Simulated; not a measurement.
# Structure: 1T-ZnBr₂ monolayer

1T-ZnBr₂ monolayer; a = 3.586 Å in the plane. This is the relaxed structure, by RPBE with D3(BJ) dispersion.

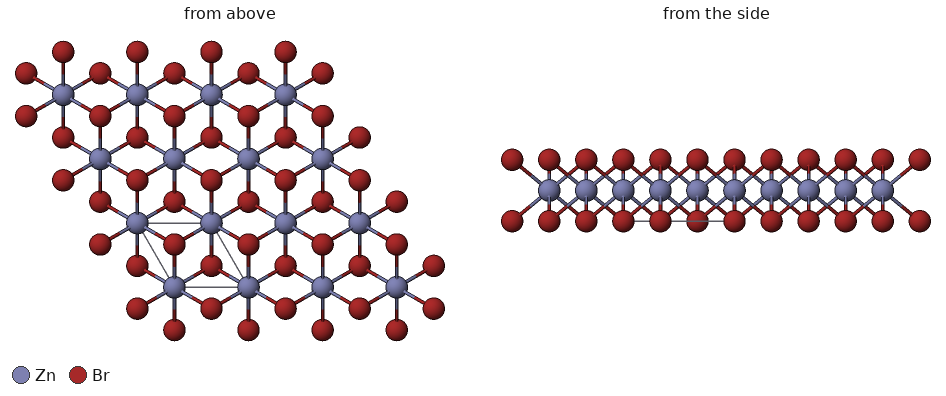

From bottom to top the planes hold Br, Zn, Br, and the layer measures 2.97 Å from the lowest to the highest nuclei. Each Zn has six Br neighbours, 2.55 Å away, at the corners of a regular octahedron. Seen from above, the upper and lower neighbours of Zn show at different places, turned by about 60°, which tells the octahedron from a prism.

Measured cost: 36 s on 4 threads of AMD EPYC 7571, shared host (cell relaxation, RPBE-D3(BJ), ZnBr2, 3 atoms, k-mesh 12×12×1, cutoff 420 eV).
